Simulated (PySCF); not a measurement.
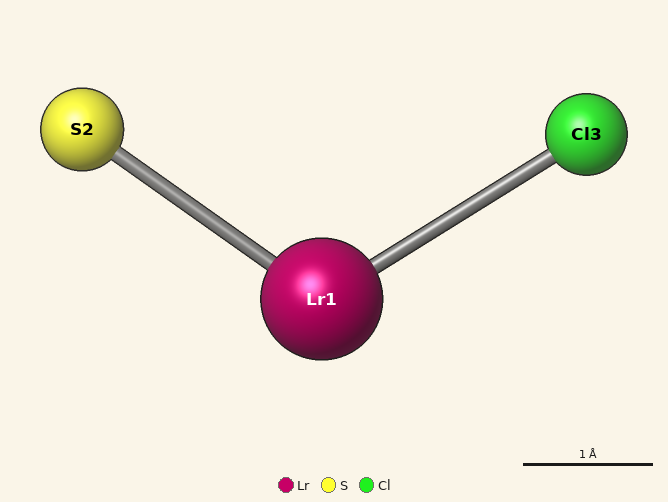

Orthographic view. Distant atoms are faded towards the background colour. The species is neutral and a spin singlet. Computed geometry: PBE0/RSC97/def2-SVP with core potentials optimisation.

Write a Z-matrix (Å, degrees) in the order of the atom numbers, with these reference atoms: 2 to 1; 3 to 1, 2.

```
Lr 
S    1   2.293
Cl   1   2.431   2   112.5
```

The search tried a few shapes and spins; others may lie lower.

The run behind this (3 atoms in its input) took 58 s (wall time) on 4 threads (processor not recorded).
